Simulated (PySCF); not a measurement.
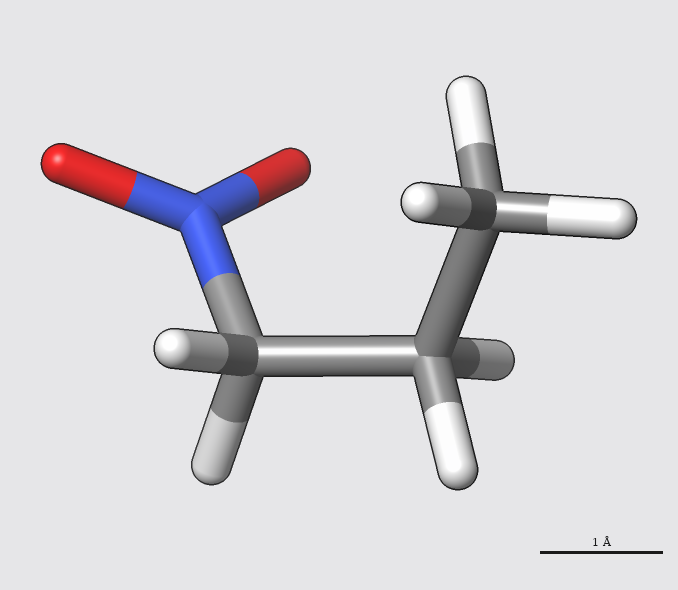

Stick drawing of a structure. Every bond is drawn as one stick, whatever its order. Colours: carbon grey, nitrogen blue, oxygen red, hydrogen white.

Description:

It has 13 atoms: 3 carbon, 7 hydrogen, 1 nitrogen and 2 oxygen (C₃H₇NO₂). As SMILES it reads `CCC[N+](=O)[O-]`. It has no ring. This geometry has C1 symmetry. Coordination: 3 C tetrahedral; 1 N trigonal planar.

The parts below concern this one geometry. Atoms keep their numbers from picture to picture. The computed structure is the end point of a PBE0-D3(BJ)/def2-SVP optimisation. No frequency run is at hand to confirm it as a minimum.

### Geometry

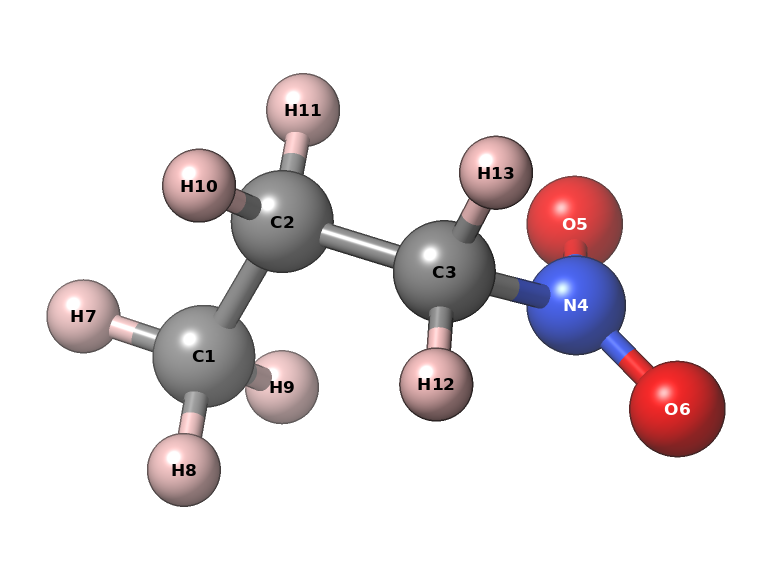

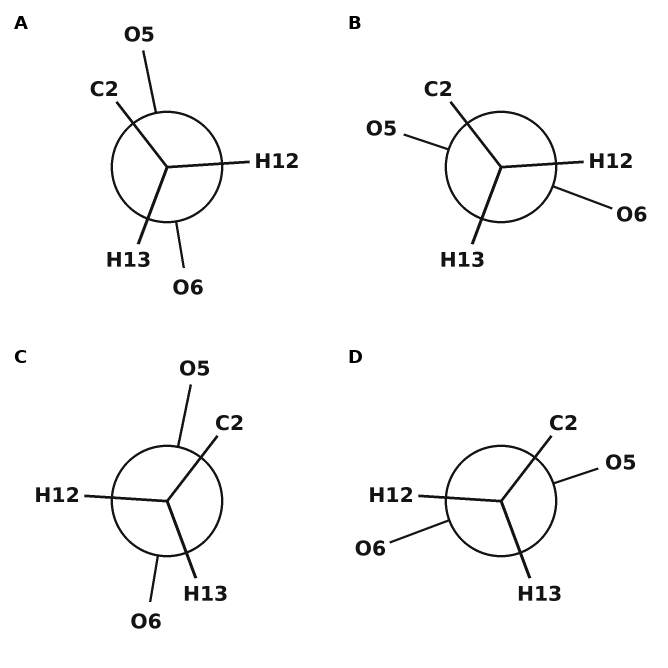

Distant atoms are faded towards the background colour. Bonds that would overlap in a projection are set slightly apart. No frequency run is at hand to confirm it as a minimum.

> Which Newman projection shows the view along C3–N4, with C3 in front?

D. The torsion angle C2–C3–N4–O5 is 34°, synclinal (gauche).

### Charges

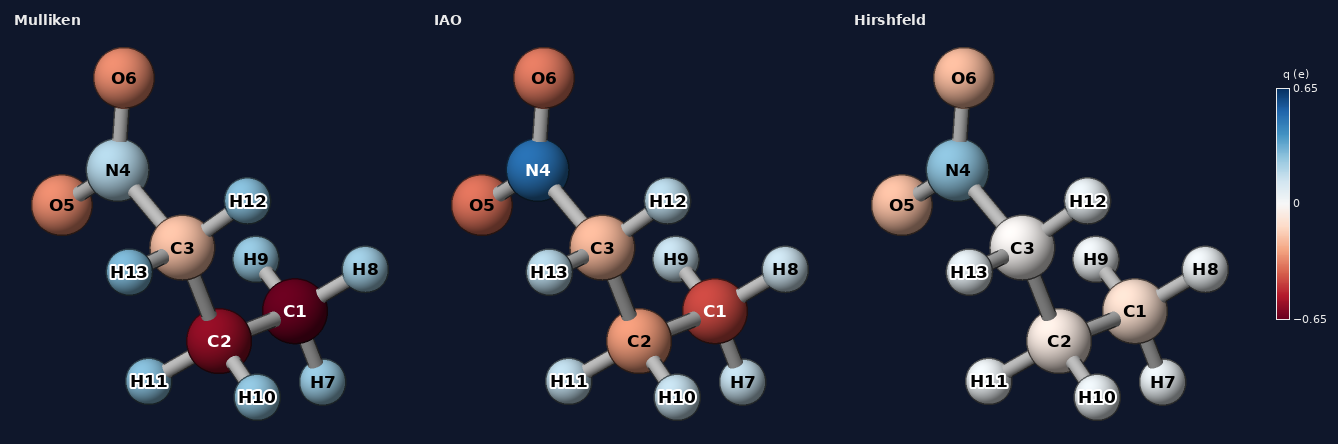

Atomic charges of one calculation by 3 schemes, on one colour scale. No frequency run is at hand to confirm it as a minimum. Computed with PBE0/pcSseg-0 (PySCF 2.14.0).

> Which scheme gives the most polar picture (largest mean size of the charges)?

The Mulliken charges are the largest in size here, and the Hirshfeld charges the smallest.

> On which atom do the schemes disagree most?

On C1 (from −0.64 to −0.10 e).

List the charges (e), one line for each set of equivalent atoms.

```
atom  Mulliken    IAO  Hirshfeld
  C1     −0.64  −0.43      −0.10
  C2     −0.57  −0.28      −0.05
  C3     −0.19  −0.21      −0.01
  N4      0.19   0.49       0.27
  O5     −0.31  −0.35      −0.20
  O6     −0.31  −0.34      −0.20
  H7      0.25   0.15       0.04
  H8      0.23   0.14       0.03
  H9      0.25   0.15       0.03
 H10      0.26   0.15       0.04
 H11      0.28   0.17       0.04
 H12      0.28   0.17       0.05
 H13      0.29   0.18       0.06
```

### Quadrupole coupling

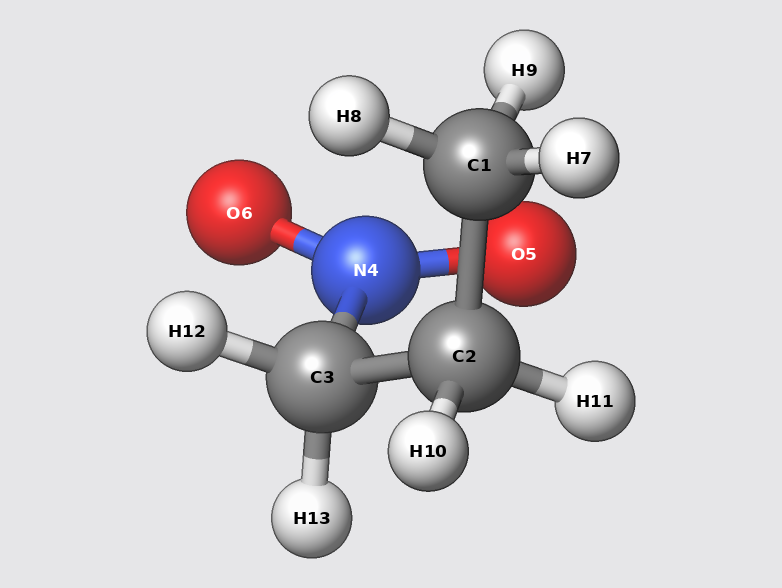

No frequency run is at hand to confirm it as a minimum. Electric field gradients from the ground-state density, PBE0/aug-cc-pVDZ (PySCF 2.14.0), non-relativistic apart from any core potentials.

Give the largest field-gradient component, the quadrupole coupling constant and the asymmetry for 14N at N4 (Q = 20.44 mb), 17O at O5 (Q = −25.6 mb), 17O at O6 (Q = −25.6 mb), 2H at H7 (Q = 2.86 mb), 2H at H8 (Q = 2.86 mb), 2H at H9 (Q = 2.86 mb), 2H at H10 (Q = 2.86 mb).

```tsv
atom	V_zz (a.u.)	e²qQ/h (MHz)	η
N4	−0.311	−1.49	0.56
O5	−2.169	13.05	0.54
O6	−2.210	13.29	0.52
H7	0.297	0.200	0.02
H8	0.294	0.198	0.03
H9	0.293	0.197	0.02
H10	0.289	0.194	0.03
```

### Bond orders

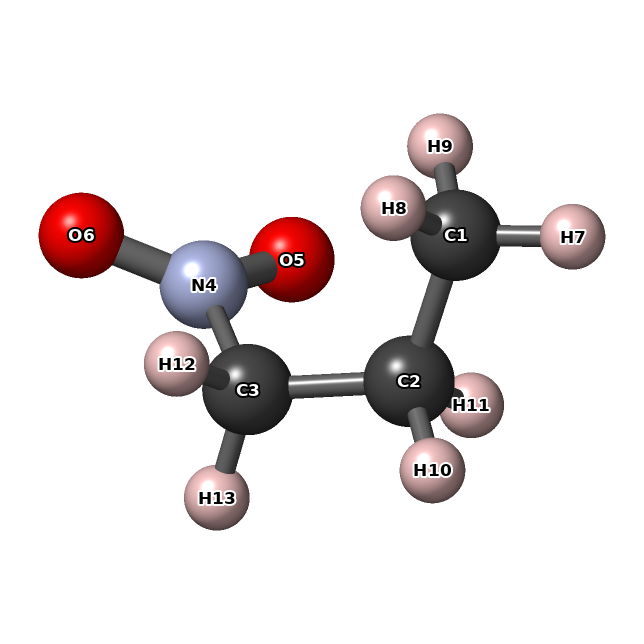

The thickness of each stick grows with its Mayer bond order. No frequency run is at hand to confirm it as a minimum. Level of theory: PBE0/cc-pVDZ (PySCF 2.14.0).

> Which bond has the lowest Mayer bond order?

C3–N4, 0.84, at 1.502 Å.

List the Mayer bond orders of C1–C2, C1–H7, C1–H8, C1–H9, C2–C3, C2–H10, C2–H11, C3–N4, C3–H12, C3–H13, N4–O5, N4–O6.

```
  bond  Mayer order  length (Å)
 C1–C2         1.09       1.520
 C1–H7         0.97       1.100
 C1–H8         0.97       1.102
 C1–H9         0.97       1.101
 C2–C3         1.07       1.512
C2–H10         0.94       1.103
C2–H11         0.94       1.100
 C3–N4         0.84       1.502
C3–H12         0.94       1.098
C3–H13         0.94       1.101
 N4–O5         1.63       1.209
 N4–O6         1.64       1.208
```

Mulliken values depend strongly on the basis set and can even reverse the polarity of a bond.

Wall time of the runs with 13 atoms in the input: PBE0/pcSseg-0 NMR shielding, 4.9 s; PBE0/cc-pVDZ NMR shielding, 9 s; PBE0/aug-cc-pVDZ NMR shielding, 18 s; PBE0-D3(BJ)/def2-SVP geometry optimisation, 71 s. They ran on one thread of AMD EPYC 7B13. This isn't a like-for-like benchmark. The hosts were shared with other jobs, which can slow a run.
